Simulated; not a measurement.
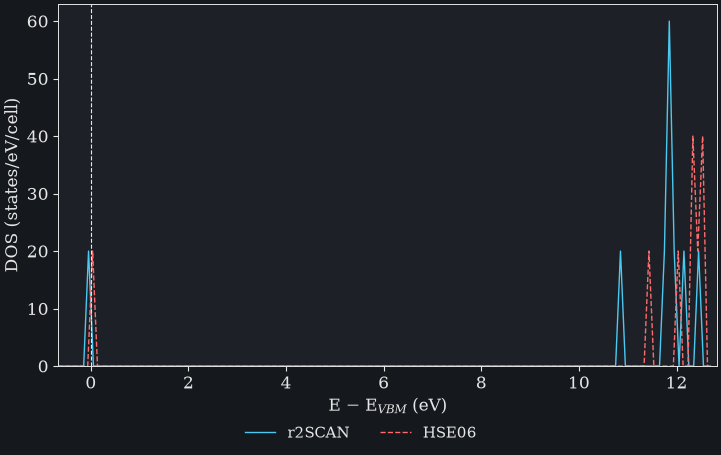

Total densities of states of H (molecule), 2 atoms in the cell, molecule type, by two methods on the same cell. Each is counted from its own valence-band top.

What changes from one method to the other?

Answer. r2SCAN gives a gap of 10.90 eV and HSE06 gives a gap of 11.47 eV.

Settings. r2SCAN: DFT r2SCAN, scalar-relativistic, plane waves, PAW, no spin polarisation, one k point, Γ, 600 eV cutoff. HSE06: DFT HSE06, scalar-relativistic, plane waves, PAW, no spin polarisation, one k point, Γ, 600 eV cutoff, Gaussian smearing of 0.01 eV.

Wall-clock times with 2 atoms in the input: HSE06 single point, 8 s on 4 threads; r2SCAN single point, 29 s on 2 threads. The processor wasn't recorded. This isn't a like-for-like benchmark. The program was a development build.
